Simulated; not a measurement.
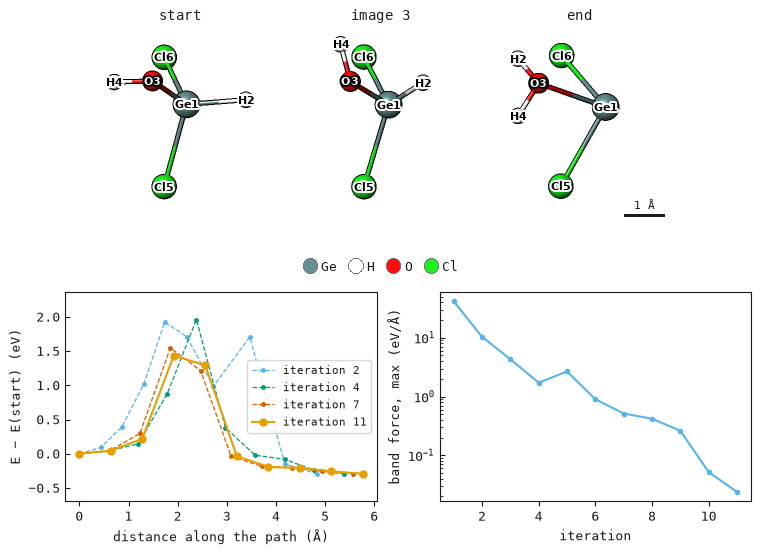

A nudged-elastic-band calculation for GeH2OCl2. Images are numbered from 0 (start) to 9 (end). The plot follows the band through its iterations. Style: ball-and-stick. Shown from a free direction.

Level of theory: RKS BLYP/def2-SVPD. Set-up: 8 movable images; no climbing image; force threshold 0.03 eV/Å; iteration limit 60; starting path through a guess of the saddle point.

Question: How did the profile develop, and is the result final?

Answer: The run is converged, with reservations. The band converged in 11 iterations. The largest component of the band force went from 42 to 0.024 eV/Å. No image climbed, so unless symmetry puts the highest image on the saddle point, the true maximum along this path can be higher. The first iteration put the highest image at 9.02 eV. The energy climbs by 1.43 eV to image 3 and then falls by 1.73 eV, so the end point sits at −0.29 eV.

The run took 54 s on 4 threads of AMD EPYC 9R45 96-Core Processor (Zen 5) (shared host), peak memory 0.23 GiB.
